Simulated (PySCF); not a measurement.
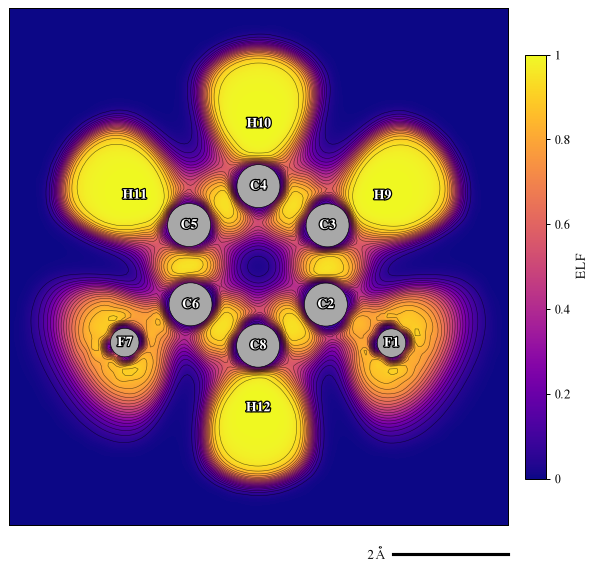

Figure. C6H4F2 (SMILES Fc1cccc(F)c1). ELF on the molecular plane. Grey discs cover the atomic cores.

Geometry: PBE0-D3(BJ)/ma-def2-SVP.

Level of theory: PySCF, DFT single point, gas phase, functional wB97X.

The calculation's input:

```
{"job": {"kind": "sp", "xc": "wB97X", "basis": "ma-def2-TZVP", "d3": "d3bj", "grid": 2}, "charge": 0, "multiplicity": 1}
F     -1.993967    -1.811034     0.020978
C     -1.014428    -0.904497     0.008596
C     -1.342557     0.445881    -0.004602
C     -0.305850     1.377909    -0.017718
C      1.027998     0.971872    -0.017914
C      1.301912    -0.390695    -0.004398
F      2.572783    -0.798877    -0.005010
C      0.300290    -1.353132     0.009100
H     -2.390597     0.748022    -0.004478
H     -0.542741     2.444054    -0.028357
H      1.849331     1.689494    -0.028411
H      0.536816    -2.417259     0.019765
```

Command:

```sh
OMP_NUM_THREADS=1 python redox_run.py task.json out
```

What does the map show?

The plane passes through F, C and H nuclei.
C–F (1.33 Å): the ELF peaks at about 0.85 between the atoms: a shared but strongly polarised pair.
C–C (1.39 Å): the ELF peaks at about 0.95 between the atoms: localised, covalent bonding.
C–H (1.09 Å): the ELF climbs to about 1 towards the hydrogen, as it does in any bond to H: an ordinary covalent bond to hydrogen.
The ELF also peaks beside F7 and F1, away from the bonds: lone-pair regions.

The PySCF run behind this (12 atoms in its input) took 22 s of wall time on one thread of AMD EPYC 7R43, with a peak memory of 1.2 GiB. The host was shared with other jobs.
